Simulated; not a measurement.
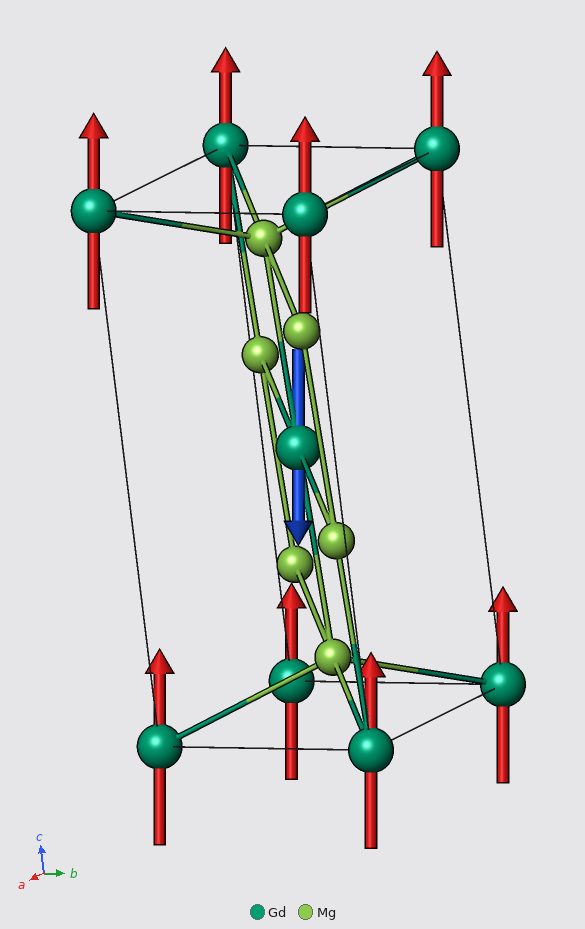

We look at a ball-and-stick model of the crystal slightly off an axis. Thin lines show the cell (the run's own, in a reduced setting), with boundary atoms drawn in all their periodic places. Arrows are the site magnetic moments above 0.25 μB; longer means larger, and red and blue are up and down (without spin-orbit coupling the axis itself is arbitrary).

This is the state reached for GdMg$_{3}$. The calculation used an electronic-structure code, DFT PBE, scalar-relativistic, plane waves, PAW, with E_cut = 420 eV, k-points about 0.19 Å⁻¹ apart, Gaussian smearing of 0.05 eV, collinear spins.

What is the magnetic arrangement?

Answer. Antiferromagnetic (within this cell). Site moments: 1 Gd +7.1 μB and 1 Gd −7.1 μB. The net spin moment of the whole cell is 0.0 μB.

Provenance: a structure type known for this compound. It was relaxed at fixed volume with the program, DFT PBE, scalar-relativistic, plane waves, PAW.

The PBE fixed-volume relaxation behind this (8 atoms in its input) took 58 s of wall time on 2 threads of Arm Neoverse V2, with a peak memory of 0.97 GiB. The host was shared, so the time is rough. The program was a development build.
